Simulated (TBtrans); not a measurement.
# Eigenchannels: two Ag atoms in an Au chain

The transmission of two Ag atoms in an Au chain is taken apart here into eigenchannels, independent ways through the junction (PBE in SIESTA and TBtrans, DZP basis). They are numbered by size at each energy, so that one number can stand for different waves at different energies. At some energies further channels pass something, which are left out here. Spin–orbit coupling is left out. Both spins are treated alike.

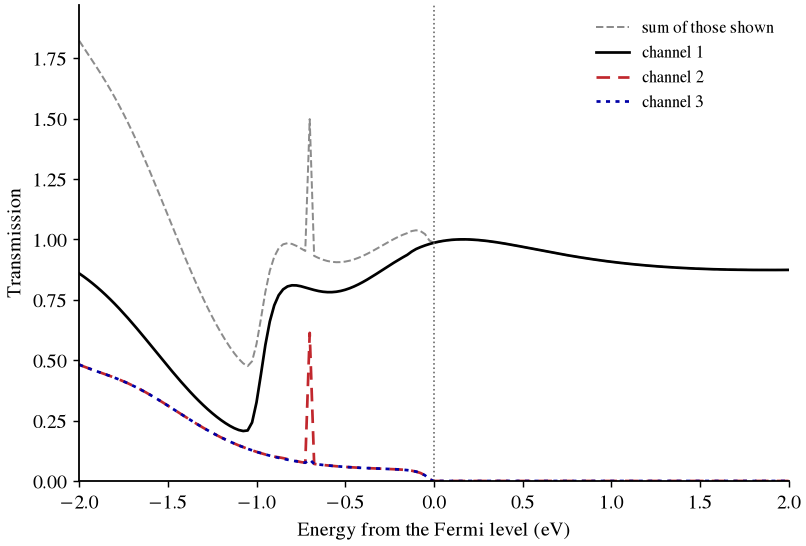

At the Fermi level channel 1, channel 2 and channel 3 pass 0.99, 0.00 and 0.00 of an electron wave for each spin; at low temperature practically all the current takes one of them. The leads are straight, evenly spaced chains, which a free chain of such atoms needn't be.

Unless a measurement is named, the values are calculated.

Run time: 1.5 s on 4 MPI ranks of Arm Neoverse V2, shared host (TBtrans, transmission, PBE, AgAu5, 12 atoms, k-mesh 1×1×2, basis DZP, transverse mesh 1×1). The earlier runs whose files it reads are not counted.
